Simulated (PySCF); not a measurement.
**Single-point calculation, with input and output: ZrNI**

ZrNI, set up with RHF/minao, stability (PySCF 2.14.0).

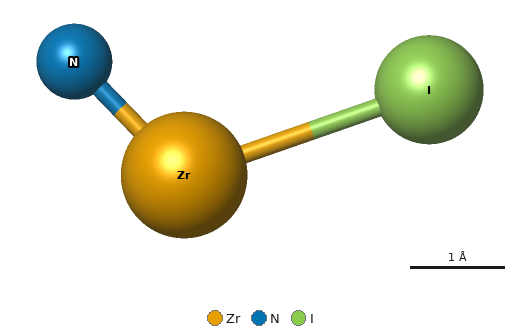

Figure 1. The structure (ball-and-stick view, seen on its broad side). Sticks mark near contacts.

**The input**
```python
from pyscf import gto, scf

mol = gto.M(
    atom='Zr 0.5698 0.0021 -1.3784; N -0.6574 -0.0024 -2.5329; I -0.3301 -0.0012 1.2498',
    basis='minao',
    charge=0,
    spin=0,
    verbose=4,
)
mf = scf.RHF(mol)
mf.level_shift = 0.3
mf = mf.newton()
mf.kernel()
mf.stability(internal=True, external=True)
mf.dip_moment()
print('orbital energies (hartree):', mf.mo_energy[..., max(0, mol.nelec[1]-3):mol.nelec[0]+3].round(4))
```

Command:
```bash
OMP_NUM_THREADS=1 python input.py
```

**The program's output**
```
PySCF version 2.14.0

[INPUT] verbose = 4
[INPUT] num. atoms = 3
[INPUT] num. electrons = 100
[INPUT] charge = 0
[INPUT] spin (= nelec alpha-beta = 2S) = 0
[INPUT] symmetry False subgroup None
[INPUT] Mole.unit = angstrom
[INPUT] Symbol           X                Y                Z      unit          X                Y                Z       unit  Magmom
[INPUT]  1 Zr     0.569800000000   0.002100000000  -1.378400000000 AA    1.076765945777   0.003968424862  -2.604798490100 Bohr   0.0
[INPUT]  2 N     -0.657400000000  -0.002400000000  -2.532900000000 AA   -1.242305954289  -0.004535342699  -4.786487300911 Bohr   0.0
[INPUT]  3 I     -0.330100000000  -0.001200000000   1.249800000000 AA   -0.623798593719  -0.002267671349   2.361779710481 Bohr   0.0

nuclear repulsion = 543.483064410291
number of shells = 8
number of NR pGTOs = 176
number of NR cGTOs = 28
basis = minao
ecp = {}

******** <class 'pyscf.soscf.newton_ah.SecondOrderRHF'> ********
method = SecondOrderRHF
initial guess = minao
damping factor = 0
level_shift factor = 0.3
DIIS = <class 'pyscf.scf.diis.CDIIS'>
diis_start_cycle = 1
diis_space = 8
diis_damp = 0
SCF conv_tol = 1e-09
SCF conv_tol_grad = None
SCF max_cycles = 50
direct_scf = True
direct_scf_tol = 1e-13
******** <class 'pyscf.scf.hf.RHF'> Newton solver flags ********
SCF tol = 1e-09
conv_tol_grad = None
max. SCF cycles = 50
direct_scf = True
direct_scf_tol = 1e-13
max_cycle_inner = 12
max_stepsize = 0.05
ah_start_tol = 1e+09
ah_level_shift = 0
ah_conv_tol = 1e-12
ah_lindep = 1e-14
ah_start_cycle = 1
ah_max_cycle = 40
ah_grad_trust_region = 2.5
kf_interval = 4
kf_trust_region = 5
canonicalization = True
Set conv_tol_grad to 3.16228e-05
Initial guess from minao.
RuntimeError: Failed to assign mo_occ. Nocc (50) > Nmo (28)
```

**Outcome**

| quantity | value |
| --- | --- |
| outcome | refused by the program |
| hardware | 1 CPU thread, shared host |

**Diagnosis**

The program refused the input: “Failed to assign mo_occ. Nocc (50) > Nmo (28)”

The PySCF run behind this (3 atoms in its input) lasted 2.6 s of wall time on one thread of Arm Neoverse N1. The machine was shared, so the time is rough.
